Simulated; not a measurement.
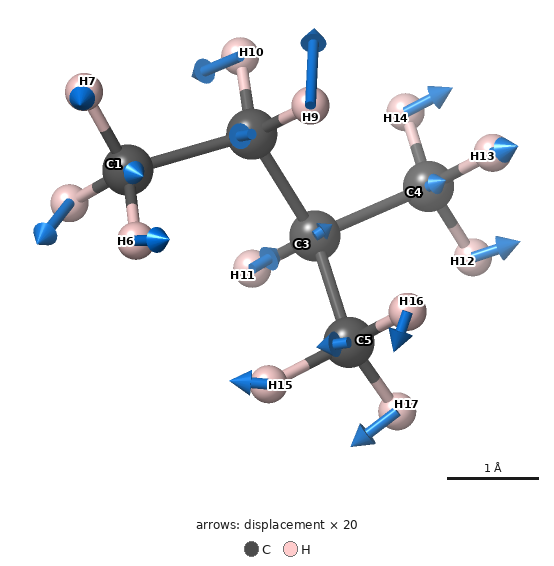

A relaxation of C5H12. The starting structure is drawn; blue arrows show the displacements, 20 times their true length. The two geometries are superimposed by the best rigid fit.

Style: ball-and-stick. Shown at a tilt.

The start comes from GFN2-xTB.

Computed with RKS PBE0-D4/def2-TZVP.

Input
```yaml
crystal:
  periodic: [false, false, false]
  atoms:
    - {symbol: C, position_ang: [-0.081870, 1.474040, -1.463090]}
    - {symbol: C, position_ang: [0.686410, 0.415750, -0.679920]}
    - {symbol: C, position_ang: [-0.215160, -0.539830, 0.109520]}
    - {symbol: C, position_ang: [0.617910, -1.682940, 0.687130]}
    - {symbol: C, position_ang: [-0.955980, 0.179540, 1.233980]}
    - {symbol: H, position_ang: [-0.604460, 2.154930, -0.796530]}
    - {symbol: H, position_ang: [0.601930, 2.059310, -2.074170]}
    - {symbol: H, position_ang: [-0.812440, 1.006350, -2.120170]}
    - {symbol: H, position_ang: [1.378170, 0.905300, 0.009850]}
    - {symbol: H, position_ang: [1.283060, -0.172560, -1.381640]}
    - {symbol: H, position_ang: [-0.954950, -0.963620, -0.579850]}
    - {symbol: H, position_ang: [-0.014510, -2.382990, 1.228540]}
    - {symbol: H, position_ang: [1.366650, -1.295210, 1.375030]}
    - {symbol: H, position_ang: [1.129300, -2.225990, -0.104720]}
    - {symbol: H, position_ang: [-1.624350, 0.940480, 0.840150]}
    - {symbol: H, position_ang: [-0.247990, 0.655850, 1.909420]}
    - {symbol: H, position_ang: [-1.551720, -0.528410, 1.806460]}
basis:
  gaussian: {orbitals: def2-TZVP}
hamiltonian: {xc: pbe0, dispersion: d4}
relax: {f_tol: 0.005, max_steps: 150}
```

Command:
```bash
dft run in.yaml --threads 2 --pin off --events-out ev --progress --plain --max-ram 32768MiB --backend cuda --devices 0, --max-vram 18GiB
```

Which element moves most?

Answer. Hydrogen: up to 0.062 Å, against 0.025 Å for carbon.

Describe the change and its energy.

Answer. The energy falls by 0.36 kcal/mol in 5 geometry steps. Largest force component: 0.52 eV/Å at the start, 0.0022 eV/Å at the end. The largest move after the best rigid fit is that of H9, 0.062 Å. Largest moves by element: H 0.062 Å, C 0.025 Å. Among the contacts that change: C3–C4 1.528 → 1.522 Å, C2–C3 1.533 → 1.527 Å, C1–H6 1.087 → 1.092 Å, C1–C2 1.524 → 1.519 Å.

Time and hardware: the PBE0-D4/def2-TZVP relaxation behind this (17 atoms in its input) took 41 s of wall time on one NVIDIA H100 GPU, with 2 threads of AMD EPYC 7R13. The host and GPU were shared with other jobs. The program was a development build.
